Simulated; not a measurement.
**Run report: SiPH7O2, geometry relaxation (part 1 of 2)**

- system: SiPH7O2
- method: RKS PBE-D4/cc-pVDZ

The input holds or restrains some coordinates. It belongs to a series of runs on one base structure; here: pulled along the bonds that form and break, towards end B. Figures and captions count atoms from 1; the log counts them from 0 in places.

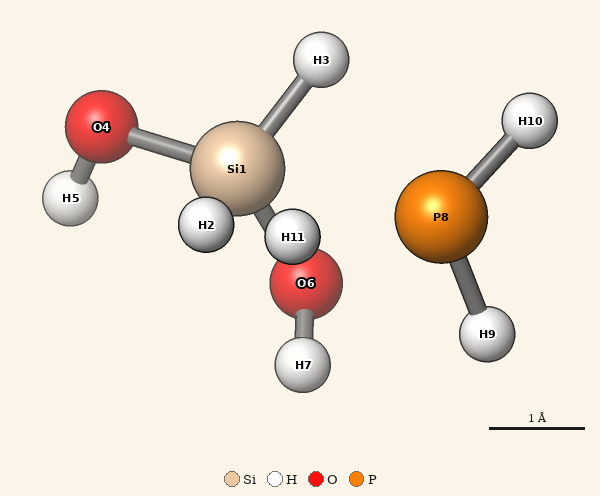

**Figure 1.** The structure as given in the input (ball-and-stick view, seen at a tilt; atoms are numbered from 1 in the order of the input).

**Input file**
```yaml
crystal:
  periodic: [false, false, false]
  atoms:
    - { symbol: Si, position_ang: [0.0, 0.0, 0.0] }
    - { symbol: H, position_ang: [0.0, 0.0, 1.81] }
    - { symbol: H, position_ang: [1.3768, 0.0, -0.4862] }
    - { symbol: O, position_ang: [-0.7913, 1.3709, -0.5594] }
    - { symbol: H, position_ang: [-1.7491, 1.1401, -0.7818] }
    - { symbol: O, position_ang: [-0.7913, -1.3709, -0.5594] }
    - { symbol: H, position_ang: [-1.2459, -1.8365, 0.2129] }
    - { symbol: P, position_ang: [1.2944, -1.9656, 0.782] }
    - { symbol: H, position_ang: [0.4981, -3.1353, 0.6631] }
    - { symbol: H, position_ang: [2.4646, -2.108, -0.0096] }
    - { symbol: H, position_ang: [0.522, -0.7926, 1.8858] }
basis:
  gaussian: { orbitals: cc-pVDZ }
hamiltonian:
  xc: pbe
  dispersion: d4
relax:
  f_tol: 0.15
  max_steps: 25
  restrain:
    - { distance: [0, 7], at: 2.18, k: 30.0 }
    - { distance: [10, 1], at: 0.66, k: 30.0 }
    - { distance: [0, 1], at: 2.66, k: 30.0 }
    - { distance: [10, 7], at: 2.62, k: 30.0 }
output:
  orbitals: {}
```

Run on 2 threads of Arm Neoverse V2, 24 GiB of memory available, shared host.

Launched with:
```bash
dft run input.yaml --threads 2 --pin off --max-ram 3072MiB --backend cpu --events-out ev --progress --plain --runs-dir out
```

**Log**
```
The last accepted step is kept in [file] (removed where the run ends without a failure and the disk answers)
Engine: dft, aarch64-unknown-linux-gnu
Functional definition: PBE
  parameter kappa = 0.804
  parameter beta = 0.06672455060314922
  exchange = pbe_x(kappa = kappa, mu = beta*pi^2/3)
  correlation = pbe_c(beta = beta)
1176 factors; their error is unknown
mean field evaluation 1: about -21349.0725 eV, gradient 7.2e1 eV
mean field evaluation 2: about -21280.9009 eV, gradient 1.8e2 eV
mean field evaluation 4: about -21357.9692 eV, gradient 1.9e1 eV
mean field evaluation 8: about -21358.6049 eV, gradient 3.1e-1 eV
mean field evaluation 16: about -21358.5587 eV, gradient 4.8e-4 eV
mean field -21358.55867126 eV, -784.9125538177 hartree, gradient 1.4e-5 eV, S^2 0.000000; 1 other end points of the search recorded, 0 dependent functions left out
the calculation of the forces begins
reference -21358.55870690 eV, -784.9125551277 hartree; 26, 26 occupied and 73, 73 virtual orbitals, 1176 factors
relax step   1: F+E_penalty+E_count = -21358.80108789 eV  Δ(F+E_penalty+E_count) = +0.000e0 eV  max|allowed force component| = 3.565e0 eV/Å  E_restraint = 23.89300307 eV  max|allowed force component, restraints' pulls added| = 2.583e1 eV/Å  Δτ_max = 0.0000 Å  (42 SCF iters, accepted)
  distance Si 0 - P 7 = 2.4800 Å
  distance H 10 - H 1 = 0.9521 Å
  distance Si 0 - H 1 = 1.8100 Å
  distance H 10 - P 7 = 1.7863 Å
these checks for a lower state are left out or cut short: starts, cluster_reference, orbital_swaps, neighbouring_geometries, increment
1176 factors; their error is unknown
mean field -21358.41753833 eV, -784.9073672782 hartree, gradient 1.8e-5 eV, S^2 0.000000; 0 other end points of the search recorded, 0 dependent functions left out
[... from here on the field's lines of each further geometry are left out, up to the last ...]
relax step   2: F+E_penalty+E_count = -21358.65666474 eV  Δ(F+E_penalty+E_count) = +1.444e-1 eV  max|allowed force component| = 3.476e0 eV/Å  E_restraint = 9.96068013 eV  max|allowed force component, restraints' pulls added| = 1.606e1 eV/Å  Δτ_max = 0.1947 Å  (35 SCF iters, accepted)
relax step   3: F+E_penalty+E_count = -21358.79463126 eV  Δ(F+E_penalty+E_count) = -1.380e-1 eV  max|allowed force component| = 3.585e0 eV/Å  E_restraint = 2.72734878 eV  max|allowed force component, restraints' pulls added| = 7.724e0 eV/Å  Δτ_max = 0.1947 Å  (34 SCF iters, accepted)
relax step   4: F+E_penalty+E_count = -21360.04136237 eV  Δ(F+E_penalty+E_count) = -1.247e0 eV  max|allowed force component| = 2.909e0 eV/Å  E_restraint = 0.21120115 eV  max|allowed force component, restraints' pulls added| = 2.206e0 eV/Å  Δτ_max = 0.1946 Å  (36 SCF iters, accepted)
relax step   5: F+E_penalty+E_count = -21361.13696851 eV  Δ(F+E_penalty+E_count) = -1.096e0 eV  max|allowed force component| = 1.917e0 eV/Å  E_restraint = 0.10561027 eV  max|allowed force component, restraints' pulls added| = 1.240e0 eV/Å  Δτ_max = 0.1945 Å  (33 SCF iters, accepted)
relax step   6: F+E_penalty+E_count = -21361.74220781 eV  Δ(F+E_penalty+E_count) = -6.052e-1 eV  max|allowed force component| = 1.342e0 eV/Å  E_restraint = 0.18589303 eV  max|allowed force component, restraints' pulls added| = 1.359e0 eV/Å  Δτ_max = 0.1948 Å  (34 SCF iters, accepted)
relax step   7: F+E_penalty+E_count = -21362.10379799 eV  Δ(F+E_penalty+E_count) = -3.616e-1 eV  max|allowed force component| = 1.273e0 eV/Å  E_restraint = 0.13358640 eV  max|allowed force component, restraints' pulls added| = 6.538e-1 eV/Å  Δτ_max = 0.1951 Å  (29 SCF iters, accepted)
relax step   8: F+E_penalty+E_count = -21362.41014143 eV  Δ(F+E_penalty+E_count) = -3.063e-1 eV  max|allowed force component| = 1.369e0 eV/Å  E_restraint = 0.12136970 eV  max|allowed force component, restraints' pulls added| = 6.191e-1 eV/Å  Δτ_max = 0.2000 Å  (27 SCF iters, accepted)
relax step   9: F+E_penalty+E_count = -21362.62098565 eV  Δ(F+E_penalty+E_count) = -2.108e-1 eV  max|allowed force component| = 1.376e0 eV/Å  E_restraint = 0.09843756 eV  max|allowed force component, restraints' pulls added| = 5.587e-1 eV/Å  Δτ_max = 0.1950 Å  (28 SCF iters, accepted)
relax step  10: F+E_penalty+E_count = -21362.73161111 eV  Δ(F+E_penalty+E_count) = -1.106e-1 eV  max|allowed force component| = 1.485e0 eV/Å  E_restraint = 0.09280273 eV  max|allowed force component, restraints' pulls added| = 3.147e-1 eV/Å  Δτ_max = 0.2000 Å  (28 SCF iters, accepted)
relax step  11: F+E_penalty+E_count = -21362.79375174 eV  Δ(F+E_penalty+E_count) = -6.214e-2 eV  max|allowed force component| = 1.562e0 eV/Å  E_restraint = 0.08870689 eV  max|allowed force component, restraints' pulls added| = 2.738e-1 eV/Å  Δτ_max = 0.2000 Å  (28 SCF iters, accepted)
relax step  12: F+E_penalty+E_count = -21362.83254467 eV  Δ(F+E_penalty+E_count) = -3.879e-2 eV  max|allowed force component| = 1.514e0 eV/Å  E_restraint = 0.08572331 eV  max|allowed force component, restraints' pulls added| = 1.820e-1 eV/Å  Δτ_max = 0.2000 Å  (28 SCF iters, accepted)
relax step  13: F+E_penalty+E_count = -21362.84622080 eV  Δ(F+E_penalty+E_count) = -1.368e-2 eV  max|allowed force component| = 1.630e0 eV/Å  E_restraint = 0.08072182 eV  max|allowed force component, restraints' pulls added| = 1.601e-1 eV/Å  Δτ_max = 0.2000 Å  (29 SCF iters, accepted)
relax step  14: F+E_penalty+E_count = -21362.84839030 eV  Δ(F+E_penalty+E_count) = -2.170e-3 eV  max|allowed force component| = 1.704e0 eV/Å  E_restraint = 0.07736638 eV  max|allowed force component, restraints' pulls added| = 1.503e-1 eV/Å  Δτ_max = 0.2000 Å  (28 SCF iters, accepted)
relax step  15: F+E_penalty+E_count = -21362.85007962 eV  Δ(F+E_penalty+E_count) = -1.689e-3 eV  max|allowed force component| = 1.691e0 eV/Å  E_restraint = 0.07755995 eV  max|allowed force component, restraints' pulls added| = 3.449e-1 eV/Å  Δτ_max = 0.0391 Å  (29 SCF iters, accepted)
relax step  16: F+E_penalty+E_count = -21362.79875648 eV  Δ(F+E_penalty+E_count) = +5.132e-2 eV  max|allowed force component| = 1.998e0 eV/Å  E_restraint = 0.08139639 eV  max|allowed force component, restraints' pulls added| = 1.998e0 eV/Å  Δτ_max = 0.1426 Å  (30 SCF iters, rejected (line search))
relax step  17: F+E_penalty+E_count = -21362.85189197 eV  Δ(F+E_penalty+E_count) = -1.812e-3 eV  max|allowed force component| = 1.696e0 eV/Å  E_restraint = 0.07731428 eV  max|allowed force component, restraints' pulls added| = 1.852e-1 eV/Å  Δτ_max = 0.0712 Å  (29 SCF iters, accepted)
the calculation of the forces begins
reference -21362.61623533 eV, -785.0616665470 hartree; 26, 26 occupied and 73, 73 virtual orbitals, 1176 factors
relax step  18: F+E_penalty+E_count = -21362.85396111 eV  Δ(F+E_penalty+E_count) = -2.069e-3 eV  max|allowed force component| = 1.686e0 eV/Å  E_restraint = 0.07772499 eV  max|allowed force component, restraints' pulls added| = 1.227e-1 eV/Å  Δτ_max = 0.0298 Å  (29 SCF iters, accepted)
  distance Si 0 - P 7 = 2.2108 Å
  distance H 10 - H 1 = 0.7236 Å
  distance Si 0 - H 1 = 2.6714 Å
  distance H 10 - P 7 = 2.6274 Å
1176 factors; their error is unknown
mean field evaluation 160: about -21362.6162 eV, gradient 2.5e-2 eV
```

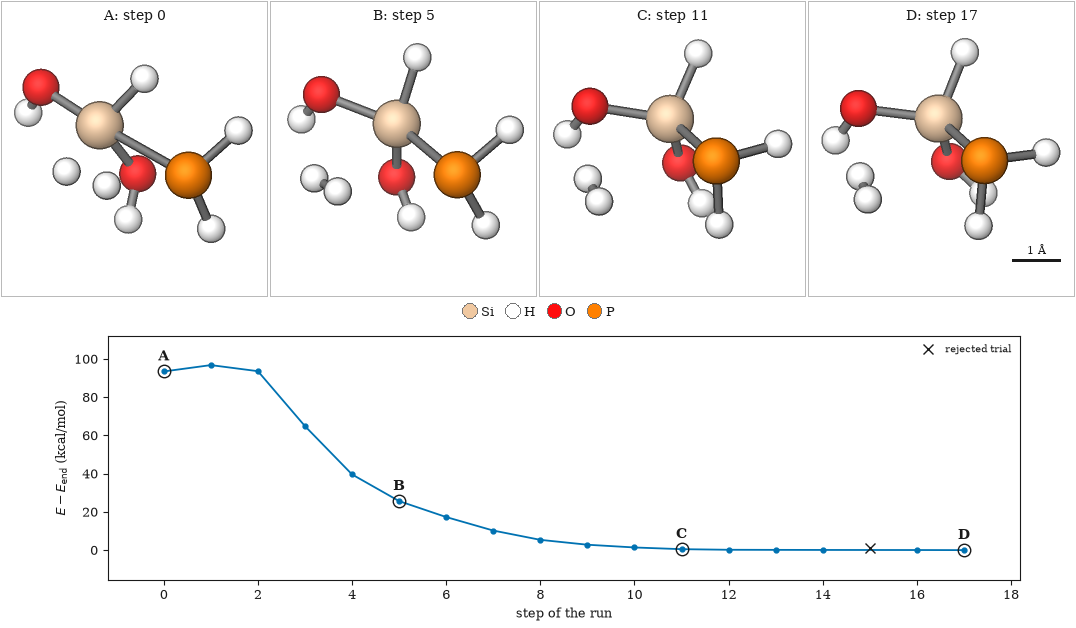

**Figure 2.** Frames of the restrained relaxation (ball-and-stick view, seen at a tilt) above the curves, on which the letters mark them (the first geometry is step 0 here and step 1 in the log).

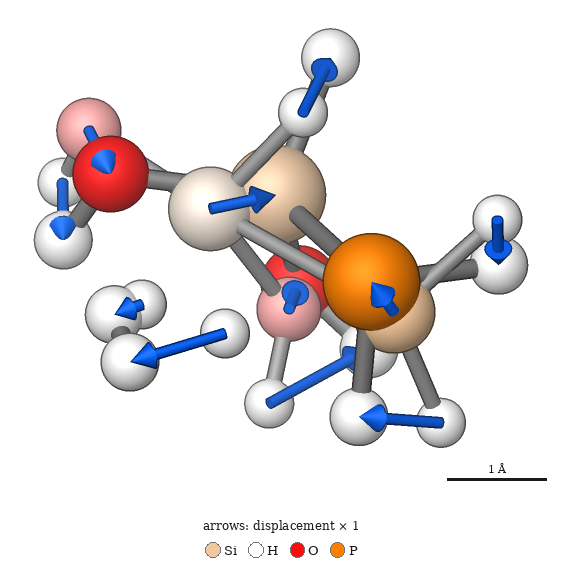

**Figure 3.** Start (faint) and end (solid) with the displacements as blue arrows, at true length (ball-and-stick view, seen at a tilt). The two geometries are laid on each other by the best rigid fit. The largest move after the best rigid fit is that of H7, 1.38 Å. By element the largest moves are H 1.38 Å, O 0.85 Å, Si 0.72 Å, P 0.48 Å. Among the contacts that change: Si1–P8 2.480 → 2.211 Å, H2–H11 0.952 → 0.724 Å, Si1–H3 1.460 → 1.506 Å, P8–H10 1.420 → 1.453 Å. New bonds form: H2–H11 (0.95 → 0.72 Å). Among the angles that change: O4–Si1–P8 176.6° → 115.2°, O6–Si1–P8 72.8° → 113.9°, H3–Si1–P8 67.2° → 106.0°. The energy falls by 93.5 kcal/mol in 17 geometry steps. The largest force component goes from 3.6 to 1.7 eV/Å. The line search rejected the trial step at point 15 (counted from 0) and went back. (Atoms are counted from 1 in the order of the input.)

```
mean field -21362.61620060 eV, -785.0616652708 hartree, gradient 1.3e-5 eV, S^2 0.000000; 1 other end points of the search recorded, 0 dependent functions left out
the calculation of the forces begins
reference -21362.61623533 eV, -785.0616665470 hartree; 26, 26 occupied and 73, 73 virtual orbitals, 1176 factors
Total energy: -21362.85399583 eV, -785.0704040844 hartree
Atom 0 at     0.279290    -0.425000    -0.512468 Å, force    -0.521517     0.397410    -0.889576 eV/Å
Atom 1 at    -0.095817     0.147495     2.069752 Å, force    -0.499102     1.112520    -1.212136 eV/Å
Atom 2 at     1.219378     0.072859    -1.578956 Å, force     0.017036     0.012732    -0.013342 eV/Å
Atom 3 at    -0.430692     0.983271     0.128036 Å, force    -0.007955     0.030055    -0.023675 eV/Å
Atom 4 at    -1.385615     0.856805     0.295072 Å, force     0.013189    -0.018587     0.000065 eV/Å
Atom 5 at    -1.019421    -1.313610    -1.176799 Å, force     0.035193    -0.117435     0.040479 eV/Å
Atom 6 at    -0.921678    -2.275968    -1.029001 Å, force    -0.013926     0.122747    -0.026716 eV/Å
Atom 7 at     1.521692    -1.580620     0.904758 Å, force     0.641650    -0.584879     0.425589 eV/Å
Atom 8 at     0.451146    -2.426854     1.377048 Å, force    -0.013744    -0.010207    -0.000306 eV/Å
Atom 9 at     1.879721    -2.489318    -0.170347 Å, force     0.006239    -0.006520     0.013187 eV/Å
Atom 10 at     0.080298    -0.246960     2.650304 Å, force     0.342939    -0.937836     1.686431 eV/Å
Dipole moment:    -0.223642    -0.408575     0.031450 e Å
```

The PBE-D4/cc-pVDZ relaxation behind this (11 atoms in its input) took 34 s of wall time on 2 threads of Arm Neoverse V2. The machine was shared, so the time is rough. The program was a development build.
